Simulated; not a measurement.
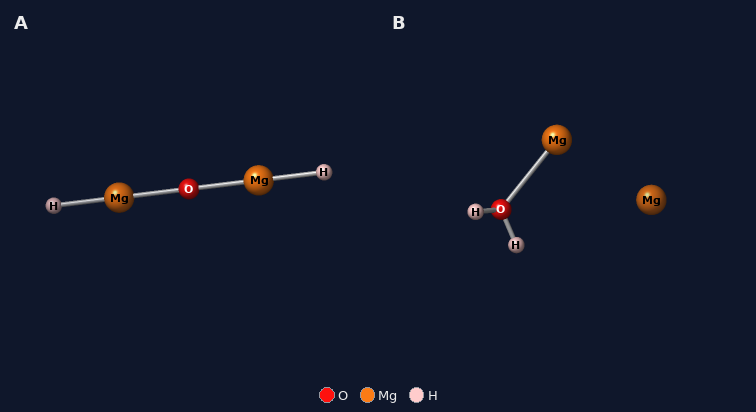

2 stationary structures of one formula. Geometries: PBE-D4/def2-SVP. Electronic energies: PBE-D4/def2-SVP, without zero-point energy. No frequency run is at hand to confirm each as a minimum.

Question: Which structure is the most stable?

Answer: A is lowest (D∞h); B lies 138.7 kJ/mol above it (C1).

Cost: of two timed runs behind this (inputs of 5 atoms), the shorter took 4.4 s of wall time and the longer 21 s, on 2 threads of Arm Neoverse V2. The hosts were shared, and the program was a development build.
